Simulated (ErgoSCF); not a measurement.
**P2H4 (diphosphine) at SVWN5/aug-cc-pVDZ**

Aim: the vertical ionisation energy of P2H4 (diphosphine) at SVWN5/aug-cc-pVDZ, from 2 runs. 

The calculation is run with ErgoSCF 3.8.

10 further runs of the same task are left out: 10 set aside as unsound or not needed.

## Step 1: The molecule

P2H4: 6 atoms, total charge 0, spin state singlet. SMILES: `PP`. Geometry: relaxed at PBE0-D4/def2-TZVP. This is one conformer, not always the lowest.

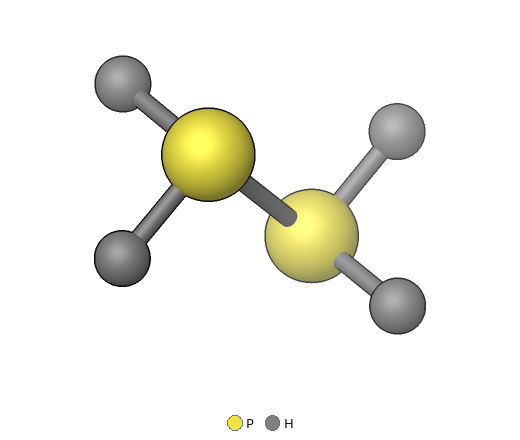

Viewed from a chosen angle; phosphorus yellow, hydrogen grey.

## Step 2: The energy at SVWN5/aug-cc-pVDZ

job.ego

```
# single point, H4P2
set_nthreads("env")
molecule_inline Angstrom
P  0.365100 -1.048800 -0.082300
P  -0.365200 1.049100 0.078100
H  -0.497000 -1.521600 0.945000
H  -0.572100 -1.392900 -1.094900
H  0.502800 1.524600 -0.942900
H  0.566400 1.389600 1.097000
EOF
basis = "aug-cc-pVDZ"
scf.max_number_of_iterations = 120
XC.radint = 1e-11
XC.angint = 41
scf.use_diagonalization = 1
XC.sparse_mode = 0
charge = 0
scf.output_mulliken_pop = 1
tmpdir = "."
run "SVWN5"
```

The basis set aug-cc-pVDZ is read from a file made from the Basis Set Exchange's data (not shown).

On the command line:

```console
$ ergo job.ego
```

The program printed:

```text
[...]
INSC SCF_general constructor, number of basis functions: 90
[...]
INSC Energy   1 =       -233.78652059509
[...]
INDE E_LUMO =         -0.04787108140
[...]
INSC Energy  16 =       -682.53752367690  ( diff     -0.000000000004547 )
[...]
RESC CONVERGED after  16 iterations.
RESC FINAL ENERGY:       -682.53752367690
[...]
INSC SCF: dipole_moment_x [atomic units] =       0.00007553
INSC SCF: dipole_moment_y [atomic units] =      -0.00007254
INSC SCF: dipole_moment_z [atomic units] =       0.00145146
[...]
```

Wall time 41 s (1 thread of Arm Neoverse V2, shared host); peak memory 0.26 GiB.

## Step 3: The doublet cation at the same level

molecule.xyz

```xyz
6

P      0.365100    -1.048800    -0.082300
P     -0.365200     1.049100     0.078100
H     -0.497000    -1.521600     0.945000
H     -0.572100    -1.392900    -1.094900
H      0.502800     1.524600    -0.942900
H      0.566400     1.389600     1.097000
```

input.ego

```
set_nthreads(1)
molecule "molecule.xyz"
XC.sparse_mode = 0
basis = "aug-cc-pVDZ"
spin_polarization = 1
charge = 1
tmpdir = "."
scf.output_mulliken_pop = 1
XC.radint = 1e-11
scf.max_number_of_iterations = 120
scf.use_diagonalization = 1
XC.angint = 41
run "SVWN5"
```

The basis set aug-cc-pVDZ is read from a file made from the Basis Set Exchange's data (not shown).

On the command line:

```console
$ ergo input.ego
```

The program printed:

```text
[...]
INSC SCF_general constructor, number of basis functions: 90
[...]
INSC Energy   1 =       -228.46366301730
[...]
INDE E_LUMO =         -0.44832284628
[...]
INSC Energy  31 =       -682.20552744819  ( diff     -0.000000000006821 )
[...]
RESC CONVERGED after  31 iterations.
RESC FINAL ENERGY:       -682.20552744819
RESC FINAL <S2> =          0.75241937543
[...]
INSC SCF: dipole_moment_x [atomic units] =      -0.00005617
INSC SCF: dipole_moment_y [atomic units] =       0.00018502
INSC SCF: dipole_moment_z [atomic units] =      -0.00221861
[...]
```

Run time: 91 s. Hardware: 1 thread of Arm Neoverse V2, shared host; peak memory 0.26 GiB.

## Step 4: Outcome

Level: SVWN5/aug-cc-pVDZ.

```
                                          quantity          value
                        singlet P2H4: total energy  -682.53752 Eh
                       singlet P2H4: dipole moment         0.00 D
                      doublet cation: total energy  -682.20553 Eh
                              doublet cation: ⟨S²⟩          0.752
vertical ionisation energy (to the doublet cation)       9.034 eV
```

What this shows: The vertical ionisation energy comes to 9.03 eV (872 kJ/mol).
